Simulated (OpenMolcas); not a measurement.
**Single-point calculation, with input and output: C$_{7}$H$_{14}$ (part 1 of 2)**

- system: C$_{7}$H$_{14}$ (trans-1,2-dimethylcyclopentane), SMILES CC1CCC[C@H]1C
- method: CASPT2/ANO-XS-VDZ, DKH2 (OpenMolcas 26.06)

The geometry comes from this level: GFN2-xTB.

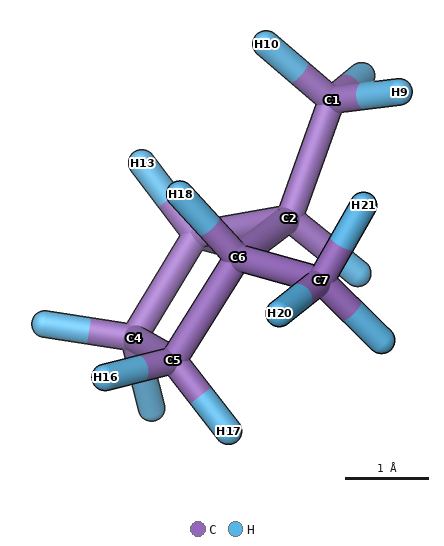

Figure 1. The structure (stick view, seen at a tilt; atoms are numbered from 1 in the order of the input).

### Input
```
&GATEWAY
Coord
21
bohr
C      2.31183425    -3.13811700    -1.18816530
C      0.07471977    -1.40312165    -0.68602728
C     -0.70157972     0.13101471    -3.01505803
C     -2.13886762     2.43710419    -1.98901234
C     -1.57266788     2.53030549     0.86005215
C      0.58524818     0.64872408     1.29790170
C      0.68213444    -0.32603445     4.00132499
H      1.87041312    -4.45380102    -2.70529413
H      2.78396342    -4.22625909     0.48985481
H      3.96288796    -2.04268056    -1.74009761
H     -1.53396628    -2.54134149    -0.05274226
H     -1.84204833    -0.97666715    -4.32329653
H      0.99582898     0.73899630    -4.01700972
H     -1.51463439     4.16017537    -2.92828181
H     -4.16333121     2.25208111    -2.31931756
H     -1.07655808     4.42607873     1.49112619
H     -3.22536565     1.92294751     1.93375674
H      2.38723432     1.56110275     0.84529339
H     -1.05726397    -1.31776272     4.47196128
H      0.91368258     1.23695803     5.31700901
H      2.25837390    -1.61970316     4.25598449
Basis=ANO-XS-VDZ
Group=NoSym
RICD
&SEWARD
Relativistic=R02E00
&RASSCF
FileOrb=$CurrDir/step2.RasOrb
Spin=1
Nactel=10 0 0
Inactive=23
Ras2=10
OrbListing=Nothing
OrbAppear=Compact
&CASPT2
Imaginary=0.2
```

Machine: 1 thread of Arm Neoverse V2, 24 GiB of memory available, shared host.

Run as:
```bash
export MOLCAS_MEM=1860
pymolcas step3.input > step3.log
```

### The program's output
```
--- Start Module: gateway ---

                                              &GATEWAY

                       available to each process: 1.9 GB of memory, 1 thread

++    Symmetry information:
      ---------------------

                    Character Table for C1

                             E
                    a        1  x, y, xy, Rz, z, xz, Ry, yz, Rx, I
--

++    Basis set information:
      ----------------------

      Basis set label: C.ANO-XS...3S2P.

      Electronic valence basis set:
      ------------------
      Associated Effective Charge   6.000000 au
      Associated Actual Charge      6.000000 au
      Nuclear Model: Finite nucleus - Gaussian distribution
        Gaussian exponent, Xi/bohr**(-2):  6.80775E+08

      Shell  nPrim  nBasis  Cartesian Spherical Contaminant
         s       8       3        X
         p       4       2        X

      Basis set label: H.ANO-XS...2S.

      Electronic valence basis set:
      ------------------
      Associated Effective Charge   1.000000 au
      Associated Actual Charge      1.000000 au
      Nuclear Model: Finite nucleus - Gaussian distribution
        Gaussian exponent, Xi/bohr**(-2):  2.12482E+09

      Shell  nPrim  nBasis  Cartesian Spherical Contaminant
         s       4       2        X
--

++    Molecular structure info:
      -------------------------

                    ************************************************
                    **** Cartesian Coordinates / bohr, angstrom ****
                    ************************************************

     Center  Label                x              y              z                     x              y              z
        1      C1               2.311834      -3.138117      -1.188165              1.223370      -1.660620      -0.628750
        2      C2               0.074720      -1.403122      -0.686027              0.039540      -0.742500      -0.363030
        3      C3              -0.701580       0.131015      -3.015058             -0.371260       0.069330      -1.595500
        4      C4              -2.138868       2.437104      -1.989012             -1.131840       1.289660      -1.052540
        5      C5              -1.572668       2.530305       0.860052             -0.832220       1.338980       0.455120
        6      C6               0.585248       0.648724       1.297902              0.309700       0.343290       0.686820
        7      C7               0.682134      -0.326034       4.001325              0.360970      -0.172530       2.117410
        8      H8               1.870413      -4.453801      -2.705294              0.989780      -2.356850      -1.431580
        9      H9               2.783963      -4.226259       0.489855              1.473210      -2.236440       0.259220
       10      H10              3.962888      -2.042681      -1.740098              2.097070      -1.080940      -0.920820
       11      H11             -1.533966      -2.541341      -0.052742             -0.811740      -1.344820      -0.027910
       12      H12             -1.842048      -0.976667      -4.323297             -0.974770      -0.516830      -2.287790
       13      H13              0.995829       0.738996      -4.017010              0.526970       0.391060      -2.125710
       14      H14             -1.514634       4.160175      -2.928282             -0.801510       2.201470      -1.549580
       15      H15             -4.163331       2.252081      -2.319318             -2.203140       1.191750      -1.227330
       16      H16             -1.076558       4.426079       1.491126             -0.569690       2.342180       0.789070
       17      H17             -3.225366       1.922948       1.933757             -1.706790       1.017580       1.023300
       18      H18              2.387234       1.561103       0.845293              1.263270       0.826100       0.447310
       19      H19             -1.057264      -1.317763       4.471961             -0.559480      -0.697330       2.366460
       20      H20              0.913683       1.236958       5.317009              0.483500       0.654570       2.813640
       21      H21              2.258374      -1.619703       4.255984              1.195080      -0.857110       2.252170

                    *************************************************
                    **** InterNuclear Distances / bohr, angstrom ****
                    *************************************************

     Atom centers         bohr        angstrom
    9 H9        1 C1      2.054924        1.087419
   21 H21       7 C7      2.054984        1.087451
    8 H8        1 C1      2.056102        1.088043
   20 H20       7 C7
   10 H10       1 C1      2.056825        1.088425
   19 H19       7 C7
   16 H16       5 C5      2.058722        1.089429
   12 H12       3 C3      2.058911        1.089529
   14 H14       4 C4      2.059337        1.089754
   15 H15       4 C4      2.059560        1.089872
   17 H17       5 C5      2.062313        1.091329
   13 H13       3 C3      2.062703        1.091536
   11 H11       2 C2      2.069890        1.095338
   18 H18       6 C6
    2 C2        1 C1      2.875245        1.521514
    7 C7        6 C6      2.875420        1.521607
    3 C3        2 C2      2.894927        1.531929
    6 C6        5 C5      2.896319        1.532666
    6 C6        2 C2      2.899428        1.534311
    4 C4        3 C3      2.904585        1.537040
    5 C5        4 C4      2.906275        1.537935
   15 H15      14 H14     3.320731        1.757255
   17 H17      16 H16     3.328507        1.761370
   13 H13      12 H12     3.330294        1.762316
   21 H21      20 H20     3.330838        1.762603
    9 H9        8 H8      3.330965        1.762671
   10 H10       8 H8      3.335200        1.764912
   20 H20      19 H19     3.335466        1.765053
   10 H10       9 H9      3.336250        1.765468
   21 H21      19 H19     3.336356        1.765523
   18 H18       7 C7      4.053293        2.144911
   11 H11       1 C1      4.054073        2.145323
   18 H18       2 C2      4.059470        2.148179
   11 H11       6 C6      4.061013        2.148996
   13 H13       2 C2      4.066025        2.151648
   17 H17       6 C6      4.068014        2.152700
   20 H20       6 C6      4.075182        2.156494
    8 H8        2 C2      4.075365        2.156590
   11 H11       3 C3      4.075496        2.156660
   18 H18       5 C5      4.076812        2.157356
   10 H10       2 C2      4.078965        2.158495
   19 H19       6 C6      4.079163        2.158600
    9 H9        2 C2      4.085683        2.162050
   21 H21       6 C6      4.085996        2.162216
   13 H13       4 C4      4.101544        2.170444
   17 H17       4 C4      4.102798        2.171107
   15 H15       5 C5      4.110637        2.175255
   14 H14       3 C3      4.111292        2.175602
   15 H15       3 C3      4.119066        2.179716
   14 H14       5 C5      4.124478        2.182580
   16 H16       6 C6      4.131264        2.186171
   12 H12       2 C2      4.133472        2.187339
   12 H12       4 C4      4.146181        2.194065
   16 H16       4 C4      4.146792        2.194388
   17 H17      15 H15     4.367694        2.311284
   14 H14      13 H13     4.380893        2.318269
   16 H16      14 H14     4.449020        2.354320
   15 H15      12 H12     4.452988        2.356420
    6 C6        3 C3      4.530515        2.397446
    5 C5        2 C2      4.536088        2.400395
   18 H18      16 H16     4.541260        2.403131
   12 H12      11 H11     4.558591        2.412303
   21 H21       9 H9      4.610218        2.439622
    4 C4        2 C2      4.620073        2.444837
    6 C6        4 C4      4.628489        2.449291
    5 C5        3 C3      4.640245        2.455512
   19 H19      17 H17     4.652456        2.461974
   13 H13      10 H10     4.661061        2.466527
   21 H21      18 H18     4.665506        2.468879
   11 H11       9 H9      4.666677        2.469499
   18 H18      10 H10     4.706823        2.490744
   19 H19      11 H11     4.711404        2.493168
   20 H20      18 H18     4.719392        2.497395
   11 H11       8 H8      4.720522        2.497993
    3 C3        1 C1      4.806810        2.543654
    7 C7        5 C5      4.807328        2.543929
    7 C7        2 C2      4.847715        2.565300
    6 C6        1 C1      4.847865        2.565380
   17 H17       7 C7      4.959971        2.624704
   13 H13       1 C1      4.976569        2.633487
   18 H18       1 C1      5.120870        2.709848
   18 H18      13 H13     5.123852        2.711426
   11 H11       7 C7      5.123880        2.711441
   18 H18       3 C3      5.146672        2.723502
   11 H11       5 C5      5.153280        2.726998
   17 H17      11 H11     5.170772        2.736255
   20 H20       5 C5      5.264898        2.786064
    8 H8        3 C3      5.266084        2.786691
   10 H10       6 C6      5.280298        2.794213
   19 H19       2 C2      5.281432        2.794813
   10 H10       3 C3      5.301673        2.805524
   19 H19       5 C5      5.302750        2.806094
   13 H13       6 C6      5.331511        2.821314
   14 H14      12 H12     5.332956        2.822079
   12 H12       8 H8      5.337674        2.824575
   20 H20      16 H16     5.363667        2.838331
   16 H16      15 H15     5.364132        2.838577
   17 H17       2 C2      5.368107        2.840680
   11 H11       4 C4      5.375869        2.844787
   20 H20      17 H17     5.389684        2.852098
   21 H21       2 C2      5.407285        2.861412
    9 H9        6 C6      5.408581        2.862098
   18 H18       4 C4      5.411679        2.863737
   13 H13       8 H8      5.426844        2.871762
   17 H17      14 H14     5.618826        2.973355
   12 H12       1 C1      5.635216        2.982028
   15 H15      13 H13     5.638131        2.983570
   21 H21       1 C1      5.652186        2.991008
    9 H9        7 C7      5.653305        2.991600
   16 H16       7 C7      5.654792        2.992387
--

            Nuclear Potential Energy            329.58098494 au

--- Stop Module: gateway /rc=_RC_ALL_IS_WELL_ ---

--- Start Module: seward ---

                                              &SEWARD

                       available to each process: 1.9 GB of memory, 1 thread

               SEWARD will generate:
                  Multipole Moment integrals up to order  2
                  Kinetic Energy integrals
                  Nuclear Attraction integrals (finite nuclei - Gaussian type)
                  One-Electron Hamiltonian integrals
                  Velocity integrals
                  Relativistic Douglas-Kroll-Hess integrals:
                    - Parametrization         : EXP
                    - DKH order of Hamiltonian: 2
                    - DKH order of Properties : 0
                         - multipole moment operators
                         - electric potential operators
                         - contact operators
                  Orbital angular momentum around ( -0.0851   0.0986  -0.0806 )
                  Velocity quadrupole around ( -0.0851   0.0986  -0.0806 )
                  RI decomposed two-electron repulsion integrals stored Cholesky style
                   - acCD auxiliary basis
                   - CD Threshold:   1.00E-04

                   Integrals are discarded if absolute value <: 1.00E-14
                   Integral cutoff threshold is set to       <: 1.00E-16

            Nuclear Potential Energy            329.58098494 au

      Basis set specifications :
      Symmetry species         a
      Basis functions           91

--- Stop Module: seward /rc=_RC_ALL_IS_WELL_ ---

--- Start Module: rasscf ---

                                              &RASSCF

                       available to each process: 1.9 GB of memory, 1 thread

      Header of the ONEINT file:
      --------------------------

      OrdInt status: non-squared

      Cartesian coordinates in angstrom:
      -----------------------------------------------------
      No.  Label        X            Y            Z
      -----------------------------------------------------
       1   C1         1.22337000  -1.66062000  -0.62875000
       2   C2         0.03954000  -0.74250000  -0.36303000
       3   C3        -0.37126000   0.06933000  -1.59550000
       4   C4        -1.13184000   1.28966000  -1.05254000
       5   C5        -0.83222000   1.33898000   0.45512000
       6   C6         0.30970000   0.34329000   0.68682000
       7   C7         0.36097000  -0.17253000   2.11741000
       8   H8         0.98978000  -2.35685000  -1.43158000
       9   H9         1.47321000  -2.23644000   0.25922000
      10   H10        2.09707000  -1.08094000  -0.92082000
      11   H11       -0.81174000  -1.34482000  -0.02791000
      12   H12       -0.97477000  -0.51683000  -2.28779000
      13   H13        0.52697000   0.39106000  -2.12571000
      14   H14       -0.80151000   2.20147000  -1.54958000
      15   H15       -2.20314000   1.19175000  -1.22733000
      16   H16       -0.56969000   2.34218000   0.78907000
      17   H17       -1.70679000   1.01758000   1.02330000
      18   H18        1.26327000   0.82610000   0.44731000
      19   H19       -0.55948000  -0.69733000   2.36646000
      20   H20        0.48350000   0.65457000   2.81364000
      21   H21        1.19508000  -0.85711000   2.25217000
      -----------------------------------------------------
      Nuclear repulsion energy =  329.58098494

++    Wave function specifications:
      -----------------------------

      Number of closed shell electrons          46
      Number of electrons in active shells      10
      Max number of holes in RAS1 space          0
      Max nr of electrons in RAS3 space          0
      Number of inactive orbitals               23
      Number of active orbitals                 10
      Number of secondary orbitals              58
      Spin quantum number                      0.0
      State symmetry                             1
--

++    Orbital specifications:
      -----------------------
```

Cost: the OpenMolcas run behind this (21 atoms in its input) took 15 s of wall time on one thread of Arm Neoverse V2. The machine was shared with other jobs, which can slow a run.
